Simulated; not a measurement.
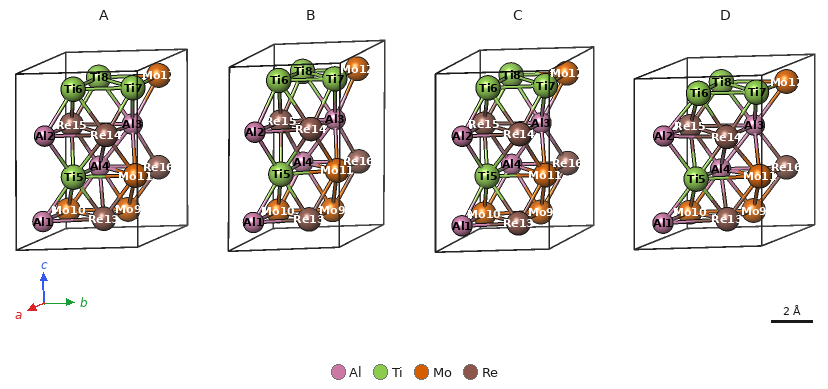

4 geometries from one relaxation of a crystal of TiAlReMo (a generated structure, set up in P1) (coarse preliminary run), in shuffled order. Style: ball-and-stick. Shown: the cell of the calculation, reduced to other axes, slightly off an axis. Lengths and directions refer to the drawn axes.

Case: elements placed on the hcp lattice at random.

All numbers below come from an electronic-structure code, DFT PBE, scalar-relativistic, plane waves, PAW. Settings: plane-wave cutoff 420 eV; k-point mesh 3 × 3 × 2; occupations gaussian; smearing width 0.1 eV; mesh shifted by (0, 0, 0.5); no spin polarisation; cell and atoms relaxed; force threshold 0.04 eV/Å; at most 50 steps.

Q: Put them in the order of the run, from the start to the converged end.

A: C, B, A, D. They are steps 0, 4, 8, 19, at +224 meV per atom, +141 meV per atom, +68.4 meV per atom relative to the last. The largest moves relative to the cell, 0.48 Å, are those of Ti5 and Re16. Ti5 goes along [3 2 0]. By element the largest moves are Ti 0.48 Å, Re 0.48 Å, Al 0.45 Å, Mo 0.41 Å. Cell: a 5.716 → 5.426 Å (−5.1 %), b 5.716 → 6.418 Å (+12.3 %), c 9.146 → 8.754 Å (−4.3 %), α 90.0° → 89.9°, β 90.0° → 89.7°, γ 120.0° → 126.2°. Volume −5.0 %. Among the contacts that change: Al4–Re13 3.976 → 2.926 Å, Al2–Mo12 4.044 → 2.996 Å, Al4–Re14 3.995 → 2.978 Å, Al3–Ti5 4.034 → 3.019 Å. New bonds form, among them: Ti5–Mo9 (4.02 → 3.02 Å), Ti6–Mo9 (4.05 → 3.09 Å), Ti7–Mo10 (3.98 → 3.15 Å). The space group stays P1 (No. 1). Over 17 accepted moves (19 points after the start) the energy falls by 224 meV per atom. Largest force component: 0.7 eV/Å at the start, 0.0075 eV/Å at the end. Pressure: −7.05 GPa at the start and −0.02 GPa at the end. At 2 points the geometry stayed and the basis and grid were re-selected for the new cell (energy shift of 0.7 meV per atom at most each time).

The PBE cell relaxation behind this (16 atoms in its input) took 3.2 min of wall time on 4 threads of Arm Neoverse V2, with a peak memory of 1 GiB. Launch command: `dft run input.yaml --threads 4 --pin off --max-ram 9216MiB --backend cpu --events-out ev --progress --plain --runs-dir out`. The host was shared with other jobs. The program was a development build.
